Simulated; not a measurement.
Run report: RaH$_{3}$, band-structure calculation

System: RaH$_{3}$ (Fm-3m, 4 atoms in the cell).
Method: DFT PBEsol, scalar-relativistic, plane waves, PAW, no spin polarisation.

The structure was built on a prototype by a generator; it need not be a known phase. Figures and captions count atoms from 1; the log counts them from 0 in places.

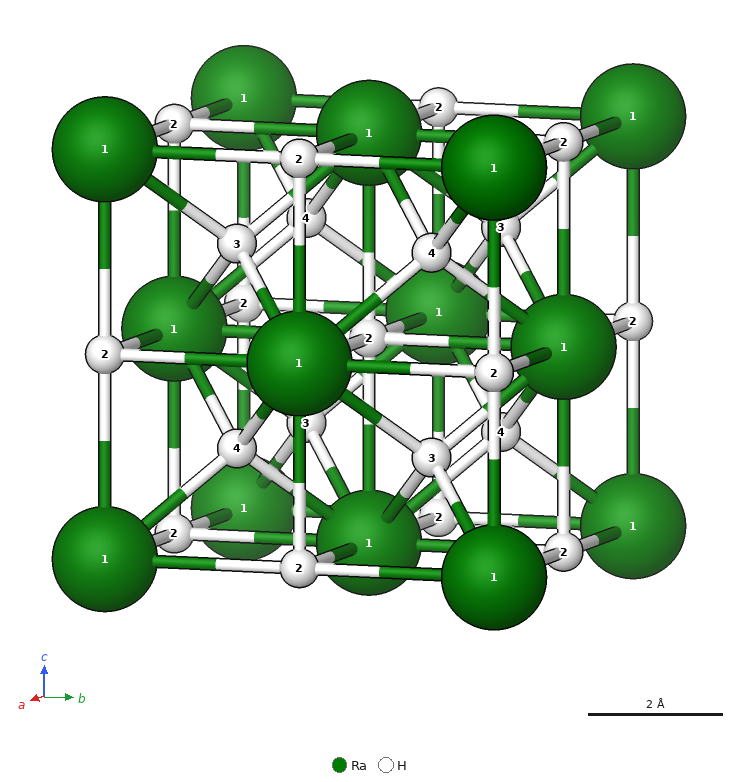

Figure 1. The input geometry (ball-and-stick view of the cell 4 times as large as that of the calculation, set on its symmetry axes, seen slightly off an axis; atoms are numbered from 1 in the order of the input).

Input:
```yaml
crystal:
  lattice:
    - [0.0, 3.0859287433, 3.0859287433]
    - [3.0859287433, 0.0, 3.0859287433]
    - [3.0859287433, 3.0859287433, 0.0]
  atoms:
    - { symbol: Ra, position: [0.0, 0.0, 0.0] }
    - { symbol: H, position: [0.5, 0.5, 0.5] }
    - { symbol: H, position: [0.25, 0.25, 0.25] }
    - { symbol: H, position: [0.75, 0.75, 0.75] }
basis:
  ecutwfc: 600
  ecutrho_ratio: 5
kpoints:
  mp_grid: { grid: [10, 10, 10] }
  band_path:
    path:
      - [[0.0, 0.0, 0.0], [0.5, 0.0, 0.5], [0.625, 0.25, 0.625]]
      - [[0.375, 0.375, 0.75], [0.0, 0.0, 0.0], [0.5, 0.5, 0.5], [0.5, 0.25, 0.75], [0.5, 0.0, 0.5]]
    npoints: 14
hamiltonian:
  xc: pbesol
scf:
  occupations: { method: gaussian, width: 0.05 }
  n_extra_bands: 13
output:
  forces: true
  stress: true
  eigenvalues: true
  populations: true
  dos: { projected: true, de: 0.02, nscf_kmesh: { grid: [15, 15, 15] } }
  bader: false
  write_density: true
  write_potential: true
  elf: true
  volumetric_format: npy
```

Machine: 4 threads of Arm Neoverse N1, 98 GiB of memory available, shared host.

Launch command:
```bash
dft run input.yaml --threads 4 --pin off --max-ram 4096MiB --backend cpu --events-out ev --progress --plain --runs-dir out
```

What the program printed:
```
scf.n_extra_bands = 13 over 12 filled bands (N_el = 23.0): the run solves 25 bands
Engine: dft, aarch64-unknown-linux-gnu
Pseudopotentials: kind: paw
Pseudopotential: Ra, paw, valence charge 20, recommended cutoff 540 eV (normal), Ra.paw
Pseudopotential: H, paw, valence charge 1, recommended cutoff 420 eV (normal), H.paw
Functional definition: PBEsol
  exchange = pbesol_x
  correlation = pbesol_c
Crystal: 4 atoms, lattice volume = 58.774 Å³
Basis set: ecut = 600 eV, 1917 PW (Γ), exchange–correlation on 80×80×80 points (8 copies of the dense FFT grid, shifted against one another)
Bands: 25, of which v1, the nominal top of the filled ones, is band 12 counted from 1 (11 counted from 0)
Symmetry: 48 space group operations
Space group: Fm-3m (ITA 225), of the structure as read, at distance tolerance 3.9e-5 Å
k-points: 47 of 1000
Non-local potential: Ra, projectors of the file, l = 0: 3, l = 1: 3, l = 2: 3, l = 3: 3
Non-local potential: H, projectors of the file, l = 0: 2, l = 1: 1
PAW form: soft (Blöchl's): semilocal exchange-correlation on the pseudo side does not see the compensation charge
PAW frozen core: Ra, regenerated for the run's functional, and the local potential with it (the file was generated under x = pbe(κ = 0.804, μ = 0.2195149727645171), c = pbe(β = 0.06672455060314922))
PAW one-centre angular grid: Ra, 590 points (default); XC on 64 Gauss nodes
PAW one-centre angular grid: H, 110 points (default); XC on 64 Gauss nodes
Initial density: superposition of atomic densities (chi_scale 0.1, normalization cell, long waves kept (reshape's long-wave potential 0.00 eV rms))
Initial wavefunctions: pseudopotential atomic-orbital guess
Functional: x = pbesol(κ = 0.804, μ = 0.12345679012345678), c = pbesol(β = 0.046)
SCF iter   1: F=—  HF=-15232.345119 eV  |F-HF|=—  |Δ(HF+E_count)|=         —  Δρ=4.50e-2  dr2=1.17e0  ethr=3.10e-3  ⟨swp⟩=6.3  Hψ=6656  notcnv=0  defer=66
preconditioner: auto → none  [insulator: Δε(μ)=0.095 eV  Ē_g=15.043 eV  σ=0.050 eV  W_gap=0.50  n_scr=14 (ndim 8)  ℏωp=16.1 eV  f_vac=0.000  D(μ)=2.11/eV (n_scr^D=14)  ε∞_Penn≈2.1]
SCF iter   2: F=—  HF=-15232.008900 eV  |F-HF|=—  |Δ(HF+E_count)|=   3.36e-1  Δρ=1.69e-2  dr2=1.66e-1  ethr=3.10e-3  ⟨swp⟩=3.4  Hψ=2402  notcnv=0  defer=361
SCF iter   3: F=—  HF=-15231.971655 eV  |F-HF|=—  |Δ(HF+E_count)|=   3.72e-2  Δρ=4.19e-3  dr2=7.22e-3  ethr=7.23e-4  ⟨swp⟩=2.1  Hψ=1319  notcnv=0  defer=361
SCF iter   4: F=—  HF=-15231.971895 eV  |F-HF|=—  |Δ(HF+E_count)|=   2.40e-4  Δρ=8.21e-4  dr2=1.84e-4  ethr=3.14e-5  ⟨swp⟩=1.9  Hψ=1235  notcnv=0  defer=356
SCF iter   5: F=—  HF=-15231.972013 eV  |F-HF|=—  |Δ(HF+E_count)|=   1.18e-4  Δρ=5.51e-5  dr2=2.23e-6  ethr=8.00e-7  ⟨swp⟩=2.0  Hψ=925  notcnv=0  defer=356
SCF iter   6: F=—  HF=-15231.972017 eV  |F-HF|=—  |Δ(HF+E_count)|=   4.80e-6  Δρ=1.05e-5  dr2=6.31e-8  ethr=4.35e-10  ⟨swp⟩=16.4  Hψ=10579  notcnv=0
SCF iter   7: F=-15231.972017 eV  HF=-15231.972017 eV  |F-HF|=2.38e-10  |Δ(HF+E_count)|=   9.62e-9  Δρ=1.04e-6  dr2=6.14e-10  ethr=2.74e-10  ⟨swp⟩=6.7  Hψ=4617  notcnv=0
SCF 1 converged in 7 iterations: F = -15231.972017 eV  dr2 = 6.14e-10
  greatest PAW one-centre occupation: 0.994 electrons in one spin orbital (limit 2), on the Ra atom at site 0 (counted from 0), in its partial waves of l = 2
```

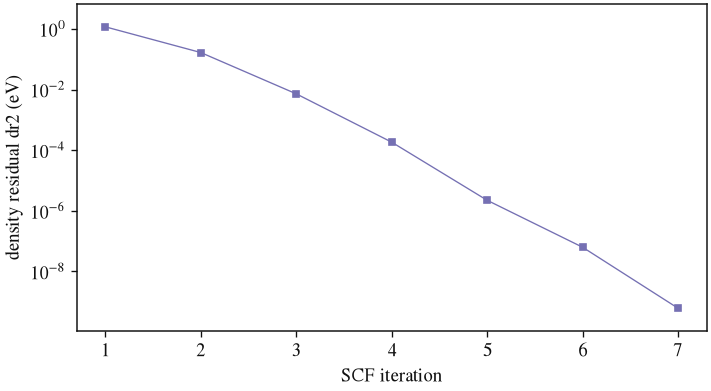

Figure 2. Convergence of the self-consistent field: density residual dr2 against the SCF iteration. The residual falls at every step.

```
NSCF: frozen V_eff on 86 k-points
NSCF: frozen V_eff on 120 k-points
SCF converged after 7 iterations
Free energy (F): -15231.972017 eV
Harris-Foulkes:  -15231.972017 eV  (|F-HF|=2.38e-10)
Internal energy: -15231.969705 eV  (E = F + TS)
E sigma→0 (E₀):  -15231.970861 eV
Entropy (-TS):   -0.002313 eV (-0.578 meV/atom)
Fermi energy:    6.733031 eV
--- Per-component energies (eV) ---
  E_band       = -574.117272
  E_kinetic    = 363.474747
  E_local      = -3062.608309  (includes V_loc(G=0)·N_el)
  E_nonlocal   = 492.285147
  E_hartree    = 1142.884073
  E_xc         = -619.596717
  E_vxc        = -229.153416  (∫ρ·V_xc dr)
  E_paw        = -11261.206451  (= ΣΔE_a)
  E_vpaw       = -423.882712  (= ΣTr[D̂ρ^β])
  E_aug_tail   = 0.000250  (compensation charges beyond the density's cutoff)
  E_ewald      = -2287.420658
  E_core_change = 0.218214  (= ΣΔE_core)
  E_smearing   = -0.002313  (= −TS)
  E_closure    = 0.000000  (closes the sum)
  Σ components = -15231.972017   (vs F -15231.972017, Δ=0.00e0)
--- Forces (eV/Å), atoms counted from 1 ---
  atom   1  Ra    -0.00000000     0.00000000    -0.00000000
  atom   2  H      0.00000000    -0.00000000     0.00000000
  atom   3  H      0.00000000     0.00000000    -0.00000000
  atom   4  H     -0.00000000     0.00000000     0.00000000
  max |Σ_I F_I| component: 7.23e-20 eV/Å
--- Stress (GPa, compression-positive) ---
       -0.032820       0.000000      -0.000000
       -0.000000      -0.032820      -0.000000
        0.000000      -0.000000      -0.032820
  P = ⅓ Tr σ = -0.0328 GPa (-0.328 kbar)
--- Band table (eV; the first three rows and the last of 47) ---
  k-point 0: bands = ["-54.4810", "-54.4810", "-54.4753", "-54.4753", "-54.4753", "-20.6459", "-2.0306", "-2.0306", "-2.0306", "2.3336", "6.6944", "8.6792", "11.2695", "11.2695", "11.2695", "13.9723", "13.9723", "14.7685", "14.7685", "14.7685", "19.1245", "19.1245", "19.1245", "20.5617", "21.2851"]
  k-point 1: bands = ["-54.4810", "-54.4810", "-54.4753", "-54.4753", "-54.4753", "-20.6397", "-2.2123", "-2.0441", "-2.0441", "2.6192", "6.4983", "8.4794", "11.3597", "11.3597", "11.6976", "13.4365", "13.4365", "15.2188", "15.5169", "15.5169", "19.0327", "19.0327", "19.1332", "20.4644", "20.5277"]
  k-point 2: bands = ["-54.4810", "-54.4810", "-54.4753", "-54.4753", "-54.4753", "-20.6235", "-2.6161", "-2.0791", "-2.0791", "3.2911", "6.1491", "7.9996", "11.4715", "11.4715", "12.8417", "13.0852", "13.0852", "16.2981", "16.6060", "16.6060", "18.6906", "18.6906", "18.8246", "19.1563", "20.3926"]
  k-point 46: bands = ["-54.4810", "-54.4810", "-54.4753", "-54.4752", "-54.4751", "-20.5593", "-3.0543", "-2.7769", "-2.4773", "5.3109", "5.7044", "6.3948", "11.1479", "14.5716", "15.0250", "15.1766", "16.1840", "16.2514", "17.0263", "17.1331", "17.8953", "18.5652", "18.6648", "19.0027", "19.2490"]
--- Löwdin populations: 4 sites ---
  site symbol       q [e]
     0     Ra     18.4208
     1      H      1.3726
     2      H      1.4871
     3      H      1.4871
  spilling = 0.010107 (of n_electrons = 23.000000)
```

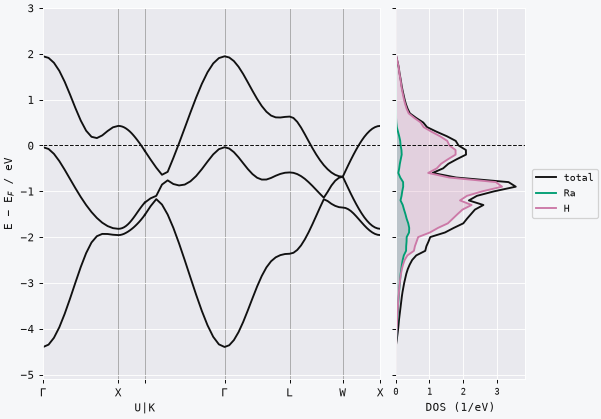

Figure 3. Band structure along Γ–X–U|K–Γ–L–W–X and density of states (projected on Löwdin-orthogonalised atomic shells), with energies from the Fermi level. Bands cross the Fermi level: a metal at this level of theory.

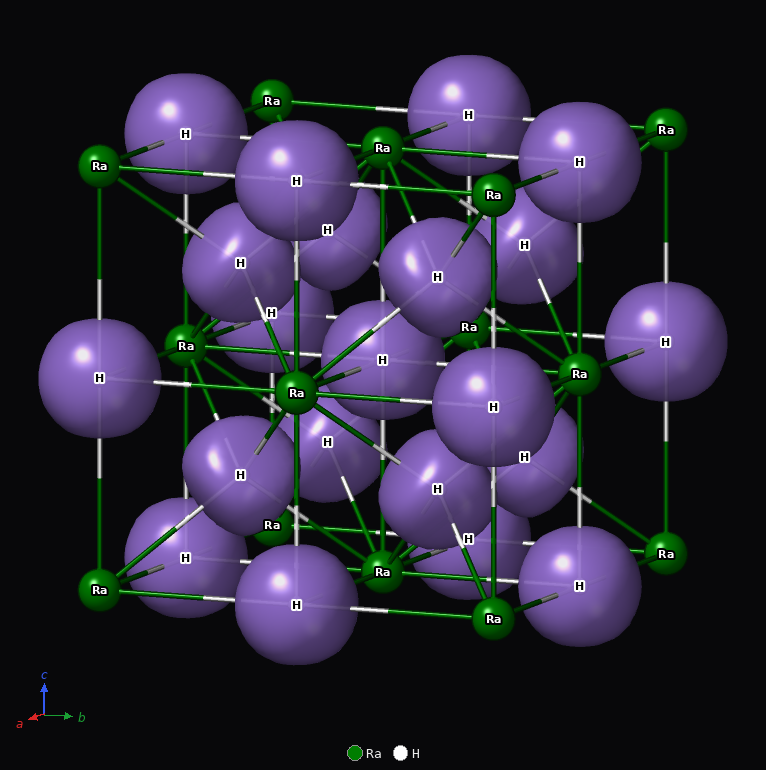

Figure 4. Isosurface of the electron localisation function at 0.75 (purple), seen slightly off an axis. Only the valence region is drawn (cores and ρ < 0.01 e/Å³ removed). Sticks mark near contacts. The outline is the cell set on symmetry axes. Profiles from the grid: Ra–H (2.67 Å): the ELF climbs to about 1 towards the hydrogen, as it does in any bond to H. Ra–H (3.09 Å): the ELF climbs to about 1 towards the hydrogen. The plotted fields are those of the smooth pseudo-waves, so they aren't physical inside the PAW spheres.

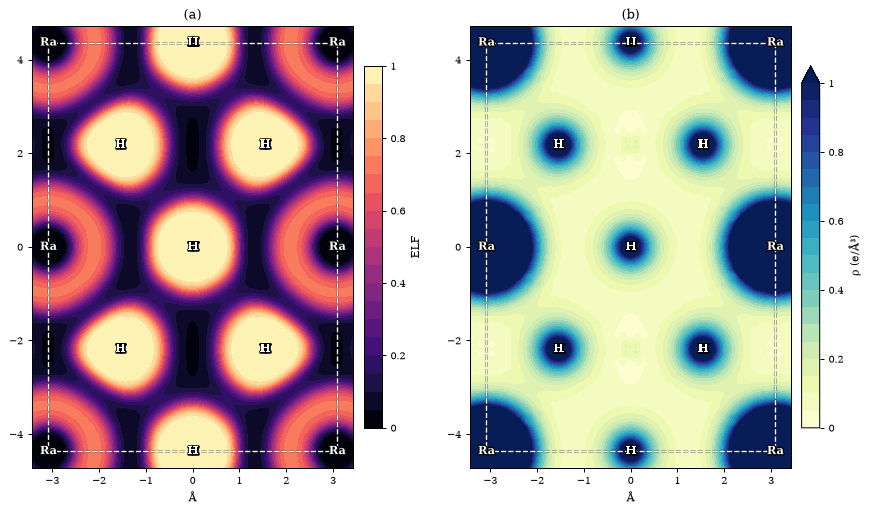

Figure 5. (a) ELF; (b) valence electron density on the (101) plane of the conventional cell. The section cuts through Ra and H sites. Ra–H (2.67 Å): the density is about 0.28 e/Å³ at the midpoint, with its minimum of 0.16 e/Å³ about 1.7 Å from Ra; the ELF climbs to about 1 towards the hydrogen. Ra–H (3.09 Å): the density is about 0.12 e/Å³ at the midpoint, with its minimum of 0.07 e/Å³ about 1.9 Å from Ra; the ELF climbs to about 1 towards the hydrogen. Away from the nuclei the density in this plane falls to 0.03 e/Å³ at its lowest. The strong features right at Ra lie inside the PAW spheres (semicore, d or f shells) and say nothing about bonding.

Summary:

| quantity | value |
| --- | --- |
| outcome | converged |
| space group (tolerance 0.01 Å) | Fm-3m (225) |
| electrons treated | 23 |
| free energy | −15231.9720 eV |
| Fermi energy | 6.733 eV |
| gap on the k-point mesh | none (metallic) |
| pressure | −0.03 GPa |
| largest force (length of the vector) | under 0.001 eV/Å |
| wall time | 11 s (CPU time 40 s) |
| peak memory | 0.55 GiB |

Remarks:

Spin–orbit coupling is left out, which matters for Ra.
